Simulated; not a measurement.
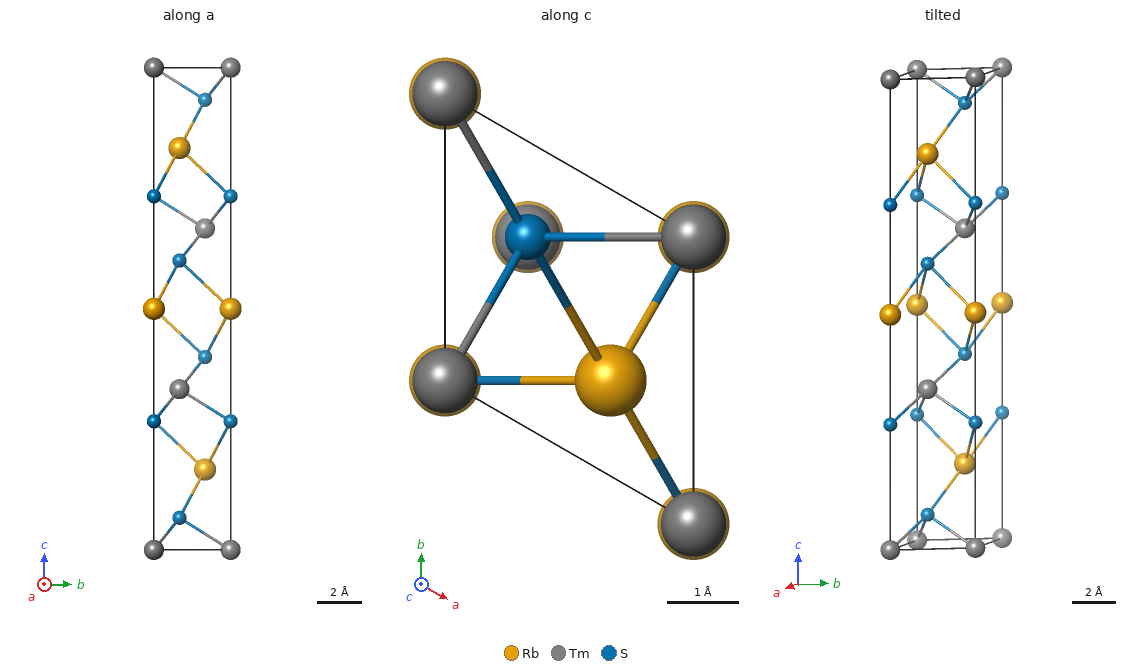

View along the a axis, along the c axis and slightly off an axis, drawn as a ball-and-stick model. The outline marks the conventional unit cell.

Cell parameters: a = 4.08 Å, b = 4.08 Å, c = 22.20 Å, α = 90.00°, β = 90.00°, γ = 120.00°.

Q: Read off the composition.

A: RbTmS2. The cell holds 3 Rb, 3 Tm, 6 S, counting shared atoms by their share.

Q: To which lattice type does it belong?

A: Rhombohedral (trigonal R) lattice; the crystal system is trigonal.

Q: Which prototype does it follow?

A: Α-NaFeO₂ type.

The structure comes from a structure type known for this compound. Earlier steps of the study, as a rule a relaxation of our own, may have changed the cell and positions, so they can lie some per cent off the listed ones. The program was used for an electronic-structure calculation on it.

Run time: the PBE+U single point behind this (4 atoms in its input) took 19 s (wall time) on 4 threads of Arm Neoverse V1, with a peak memory of 1.2 GiB. The host was shared with other jobs. The program was a development build.
